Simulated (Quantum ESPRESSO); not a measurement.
# Run report: Hf, relaxation of cell and atoms (part 1 of 3)

System: Hf (2 atoms in the cell).
Method: Kohn-Sham DFT of a periodic cell, LDA, GBRV 1.5 LDA, no spin polarisation (Quantum ESPRESSO 7.5).

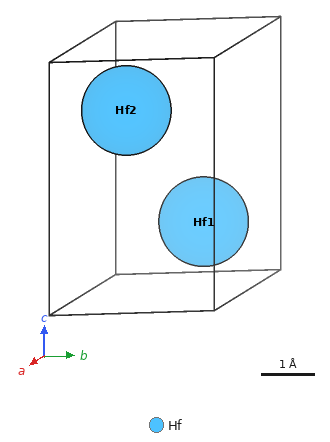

Figure 1. The structure as given in the input (spheres-only view of the cell of the calculation, seen slightly off an axis; atoms are numbered from 1 in the order of the input). An atom can appear more than once, as a periodic image.

### Input file
```
&CONTROL
  calculation = 'vc-relax'
  prefix = 'pwscf'
  outdir = './tmp'
  pseudo_dir = './pseudo'
  tprnfor = .true.
  tstress = .true.
  disk_io = 'low'
  nstep = 40
  forc_conv_thr = 0.0004
  etot_conv_thr = 1d-05
/
&SYSTEM
  ibrav = 0
  nat = 2
  ntyp = 1
  ecutwfc = 45
  ecutrho = 360
  nbnd = 19
  occupations = 'smearing'
  smearing = 'gaussian'
  degauss = 0.00734986
/
&ELECTRONS
  conv_thr = 4d-10
  electron_maxstep = 120
  mixing_beta = 0.5
/
&IONS
  ion_dynamics = 'bfgs'
/
&CELL
  cell_dynamics = 'bfgs'
  press = 600
  press_conv_thr = 0.3
/
ATOMIC_SPECIES
Hf   178.4900 hf_lda_v1.uspp.F.UPF
CELL_PARAMETERS angstrom
   3.1975000000    0.0000000000    0.0000000000
  -1.5987500000    2.7691162286    0.0000000000
   0.0000000000    0.0000000000    5.0500000000
ATOMIC_POSITIONS crystal
Hf     0.3333333333    0.6666666667    0.2500000000
Hf     0.6666666667    0.3333333333    0.7500000000
K_POINTS automatic
21 21 12 0 0 0
```

Hardware: 1 thread of Intel Xeon (Granite Rapids), 176 GiB of memory available, shared host.

Launch command:
```bash
OMP_NUM_THREADS=1 pw.x -in pw.in > pw.out
```

### The program's output
```
This program is part of the open-source Quantum ESPRESSO suite
     for quantum simulation of materials; please cite
         "P. Giannozzi et al., J. Phys.:Condens. Matter 21 395502 (2009);
         "P. Giannozzi et al., J. Phys.:Condens. Matter 29 465901 (2017);
         "P. Giannozzi et al., J. Chem. Phys. 152 154105 (2020);
          URL
     in publications or presentations arising from this work. More details at

     Message from routine setup:
     using ibrav=0 with symmetry is DISCOURAGED, use correct ibrav instead

     G-vector sticks info
     --------------------
     sticks:   dense  smooth     PW     G-vecs:    dense   smooth      PW
     Sum         913     451    139                34833    12287    2129

     Using Slab Decomposition

     bravais-lattice index     =            0
     lattice parameter (alat)  =       6.0424  a.u.
     unit-cell volume          =     301.7447 (a.u.)^3
     number of atoms/cell      =            2
     number of atomic types    =            1
     number of electrons       =        24.00
     number of Kohn-Sham states=           19
     kinetic-energy cutoff     =      45.0000  Ry
     charge density cutoff     =     360.0000  Ry
     scf convergence threshold =      4.0E-10
     mixing beta               =       0.5000
     number of iterations used =            8  plain     mixing
     energy convergence thresh.=      1.0E-05
     force convergence thresh. =      4.0E-04
     press convergence thresh. =      3.0E-01
     Exchange-correlation= SLA  PZ   NOGX NOGC
                           (   1   1   0   0   0   0   0)
     nstep                     =           40

     celldm(1)=   6.042399  celldm(2)=   0.000000  celldm(3)=   0.000000
     celldm(4)=   0.000000  celldm(5)=   0.000000  celldm(6)=   0.000000

     crystal axes: (cart. coord. in units of alat)
               a(1) = (   1.000000   0.000000   0.000000 )
               a(2) = (  -0.500000   0.866025   0.000000 )
               a(3) = (   0.000000   0.000000   1.579359 )

     reciprocal axes: (cart. coord. in units 2 pi/alat)
               b(1) = (  1.000000  0.577350 -0.000000 )
               b(2) = (  0.000000  1.154701  0.000000 )
               b(3) = (  0.000000 -0.000000  0.633168 )

     PseudoPot. # 1 for Hf read from file:
     hf_lda_v1.uspp.F.UPF
     Pseudo is Ultrasoft + core correction, Zval = 12.0
     Generated by new atomic code, or converted to UPF format
     Using radial grid of  921 points,  8 beta functions with:
                l(1) =   0
                l(2) =   0
                l(3) =   0
                l(4) =   1
                l(5) =   1
                l(6) =   2
                l(7) =   2
                l(8) =   3
     Q(r) pseudized with  6 coefficients,  rinner =    1.200   1.200   1.200
                                                       1.200   1.200   1.200
                                                       1.200

     atomic species   valence    mass     pseudopotential
     Hf               12.00   178.49000     Hf( 1.00)

     24 Sym. Ops., with inversion, found (12 have fractional translation)

   Cartesian axes

     site n.     atom                  positions (alat units)
         1        Hf     tau(   1) = (  -0.0000000   0.5773503   0.3948397  )
         2        Hf     tau(   2) = (   0.5000000   0.2886751   1.1845192  )

     number of k points=   336  Gaussian smearing, width (Ry)=  0.0073

     Number of k-points >= 100: set verbosity='high' to print them.

     Dense  grid:    34833 G-vectors     FFT dimensions: (  40,  40,  60)

     Smooth grid:    12287 G-vectors     FFT dimensions: (  25,  25,  48)

     Initial potential from superposition of free atoms

     starting charge      20.0000, renormalised to      24.0000

     negative rho (up, down):  2.621E-01 0.000E+00
     Starting wfcs are   26 randomized atomic wfcs

     Self-consistent Calculation

     iteration #  1     ecut=    45.00 Ry     beta= 0.50
     Davidson diagonalization with overlap
     ethr =  1.00E-02,  avg # of iterations =  2.4

     negative rho (up, down):  2.280E-01 0.000E+00

     total energy              =    -316.83411005 Ry
     estimated scf accuracy    <       4.74123350 Ry

     iteration #  2     ecut=    45.00 Ry     beta= 0.50
     Davidson diagonalization with overlap
     ethr =  1.00E-02,  avg # of iterations =  2.0

     negative rho (up, down):  2.244E-01 0.000E+00

     total energy              =    -317.07442225 Ry
     estimated scf accuracy    <       0.33443309 Ry

     iteration #  3     ecut=    45.00 Ry     beta= 0.50
     Davidson diagonalization with overlap
     ethr =  1.39E-03,  avg # of iterations =  2.3

     negative rho (up, down):  2.277E-01 0.000E+00

     total energy              =    -317.15285268 Ry
     estimated scf accuracy    <       0.00460625 Ry

     iteration #  4     ecut=    45.00 Ry     beta= 0.50
     Davidson diagonalization with overlap
     ethr =  1.92E-05,  avg # of iterations =  4.7

     negative rho (up, down):  2.278E-01 0.000E+00

     total energy              =    -317.15345439 Ry
     estimated scf accuracy    <       0.00037809 Ry

     iteration #  5     ecut=    45.00 Ry     beta= 0.50
     Davidson diagonalization with overlap
     ethr =  1.58E-06,  avg # of iterations =  3.5

     negative rho (up, down):  2.277E-01 0.000E+00

     total energy              =    -317.15351732 Ry
     estimated scf accuracy    <       0.00000594 Ry

     iteration #  6     ecut=    45.00 Ry     beta= 0.50
     Davidson diagonalization with overlap
     ethr =  2.48E-08,  avg # of iterations =  3.1

     negative rho (up, down):  2.277E-01 0.000E+00

     total energy              =    -317.15351668 Ry
     estimated scf accuracy    <       0.00000375 Ry

     iteration #  7     ecut=    45.00 Ry     beta= 0.50
     Davidson diagonalization with overlap
     ethr =  1.56E-08,  avg # of iterations =  2.0

     negative rho (up, down):  2.277E-01 0.000E+00

     total energy              =    -317.15351745 Ry
     estimated scf accuracy    <       0.00000012 Ry

     iteration #  8     ecut=    45.00 Ry     beta= 0.50
     Davidson diagonalization with overlap
     ethr =  5.11E-10,  avg # of iterations =  2.0

     negative rho (up, down):  2.277E-01 0.000E+00

     total energy              =    -317.15351748 Ry
     estimated scf accuracy    <       0.00000001 Ry

     iteration #  9     ecut=    45.00 Ry     beta= 0.50
     Davidson diagonalization with overlap
     ethr =  5.99E-11,  avg # of iterations =  2.0

     negative rho (up, down):  2.277E-01 0.000E+00

     total energy              =    -317.15351748 Ry
     estimated scf accuracy    <          4.4E-10 Ry

     iteration # 10     ecut=    45.00 Ry     beta= 0.50
     Davidson diagonalization with overlap
     ethr =  1.84E-12,  avg # of iterations =  2.3

     negative rho (up, down):  2.277E-01 0.000E+00

     End of self-consistent calculation

     Number of k-points >= 100: set verbosity='high' to print the bands.

     the Fermi energy is    14.4443 ev

!    total energy              =    -317.15351748 Ry
     estimated scf accuracy    <          1.2E-11 Ry
     smearing contrib. (-TS)   =      -0.00056017 Ry
     internal energy E=F+TS    =    -317.15295731 Ry

     The total energy is F=E-TS. E is the sum of the following terms:
     one-electron contribution =     -37.98216052 Ry
     hartree contribution      =      27.56256427 Ry
     xc contribution           =    -150.51223102 Ry
     ewald contribution        =    -156.22113004 Ry

     convergence has been achieved in  10 iterations

     negative rho (up, down):  2.277E-01 0.000E+00

     Forces acting on atoms (cartesian axes, Ry/au):

     atom    1 type  1   force =     0.00000000   -0.00000000    0.00000000
     atom    2 type  1   force =    -0.00000000    0.00000000    0.00000000

     Total force =     0.000000     Total SCF correction =     0.000000

     Computing stress (Cartesian axis) and pressure

     negative rho (up, down):  2.277E-01 0.000E+00
          total   stress  (Ry/bohr**3)                   (kbar)     P=      -74.85
  -0.00050560  -0.00000000   0.00000000          -74.38       -0.00        0.00
  -0.00000000  -0.00050560  -0.00000000           -0.00      -74.38       -0.00
  -0.00000000  -0.00000000  -0.00051532           -0.00       -0.00      -75.81

     BFGS Geometry Optimization
     Energy error            =      6.6E-01 Ry
     Gradient error          =      2.1E-25 Ry/Bohr
     Cell gradient error     =      6.8E+02 kbar

     number of scf cycles    =   1
     number of bfgs steps    =   0

     enthalpy           new  =    -315.9227860228 Ry

     new trust radius        =       0.3990105477 bohr
     new conv_thr            =       0.0000000004 Ry

     new unit-cell volume =    209.37629 a.u.^3 (    31.02637 Ang^3 )
     density =     19.10566 g/cm^3

CELL_PARAMETERS (angstrom)
   2.831041520  -0.000000000  -0.000000000
  -1.415520760   2.451753876  -0.000000000
   0.000000000  -0.000000000   4.470002796

ATOMIC_POSITIONS (crystal)
Hf               0.3333333333        0.6666666667        0.2500000000
Hf               0.6666666667        0.3333333333        0.7500000000

     NEW-OLD atomic charge density approx. for the potential
     New effective cutoffs (rho, wfc):  459.17   57.43

     negative rho (up, down):  2.229E-01 0.000E+00

     Self-consistent Calculation

     iteration #  1     ecut=    45.00 Ry     beta= 0.50
     Davidson diagonalization with overlap
     ethr =  1.00E-06,  avg # of iterations =  7.4

     negative rho (up, down):  2.212E-01 0.000E+00

     total energy              =    -317.03849470 Ry
     estimated scf accuracy    <       0.01602253 Ry

     iteration #  2     ecut=    45.00 Ry     beta= 0.50
     Davidson diagonalization with overlap
     ethr =  6.68E-05,  avg # of iterations =  2.0

     negative rho (up, down):  2.192E-01 0.000E+00

     total energy              =    -317.03920369 Ry
     estimated scf accuracy    <       0.00131738 Ry

     iteration #  3     ecut=    45.00 Ry     beta= 0.50
     Davidson diagonalization with overlap
     ethr =  5.49E-06,  avg # of iterations =  2.1

     negative rho (up, down):  2.180E-01 0.000E+00

     total energy              =    -317.03941819 Ry
     estimated scf accuracy    <       0.00003958 Ry

     iteration #  4     ecut=    45.00 Ry     beta= 0.50
     Davidson diagonalization with overlap
     ethr =  1.65E-07,  avg # of iterations =  1.8

     negative rho (up, down):  2.180E-01 0.000E+00

     total energy              =    -317.03942124 Ry
     estimated scf accuracy    <       0.00000099 Ry

     iteration #  5     ecut=    45.00 Ry     beta= 0.50
     Davidson diagonalization with overlap
     ethr =  4.11E-09,  avg # of iterations =  2.5

     negative rho (up, down):  2.180E-01 0.000E+00

     total energy              =    -317.03942146 Ry
     estimated scf accuracy    <       0.00000012 Ry

     iteration #  6     ecut=    45.00 Ry     beta= 0.50
     Davidson diagonalization with overlap
     ethr =  5.12E-10,  avg # of iterations =  1.5

     negative rho (up, down):  2.180E-01 0.000E+00

     total energy              =    -317.03942146 Ry
     estimated scf accuracy    <          5.3E-09 Ry

     iteration #  7     ecut=    45.00 Ry     beta= 0.50
     Davidson diagonalization with overlap
     ethr =  2.21E-11,  avg # of iterations =  2.1

     negative rho (up, down):  2.180E-01 0.000E+00

     End of self-consistent calculation

     Number of k-points >= 100: set verbosity='high' to print the bands.

     the Fermi energy is    21.6298 ev

!    total energy              =    -317.03942146 Ry
     estimated scf accuracy    <          2.3E-10 Ry
     smearing contrib. (-TS)   =      -0.00051362 Ry
     internal energy E=F+TS    =    -317.03890784 Ry

     The total energy is F=E-TS. E is the sum of the following terms:
     one-electron contribution =      -9.61290229 Ry
     hartree contribution      =      20.48317814 Ry
     xc contribution           =    -151.45062175 Ry
     ewald contribution        =    -176.45856195 Ry

     convergence has been achieved in   7 iterations

     negative rho (up, down):  2.180E-01 0.000E+00

     Forces acting on atoms (cartesian axes, Ry/au):

     atom    1 type  1   force =     0.00000000    0.00000000    0.00000000
     atom    2 type  1   force =     0.00000000   -0.00000000   -0.00000000

     Total force =     0.000000     Total SCF correction =     0.000000

     Computing stress (Cartesian axis) and pressure

     negative rho (up, down):  2.180E-01 0.000E+00
          total   stress  (Ry/bohr**3)                   (kbar)     P=      600.26
   0.00389619  -0.00000000   0.00000000          573.15       -0.00        0.00
  -0.00000000   0.00389619   0.00000000           -0.00      573.15        0.00
   0.00000000   0.00000000   0.00444897            0.00        0.00      654.47

     Energy error            =      2.6E-01 Ry
     Gradient error          =      1.8E-25 Ry/Bohr
     Cell gradient error     =      5.4E+01 kbar

     number of scf cycles    =   2
     number of bfgs steps    =   1

     enthalpy           old  =    -315.9227860228 Ry
     enthalpy           new  =    -316.1854347978 Ry

     CASE: enthalpy          _new < enthalpy          _old

     new trust radius        =       0.0229721029 bohr
     new conv_thr            =            4.0E-12 Ry

     new unit-cell volume =    209.22979 a.u.^3 (    31.00466 Ang^3 )
     density =     19.11904 g/cm^3

CELL_PARAMETERS (angstrom)
   2.818884941  -0.000000000  -0.000000000
  -1.409442470   2.441225969  -0.000000000
   0.000000000  -0.000000000   4.505485344

ATOMIC_POSITIONS (crystal)
Hf               0.3333333333        0.6666666667        0.2500000000
Hf               0.6666666667        0.3333333333        0.7500000000

     NEW-OLD atomic charge density approx. for the potential
     New effective cutoffs (rho, wfc):  461.49   57.90

     negative rho (up, down):  2.181E-01 0.000E+00

     Self-consistent Calculation
```
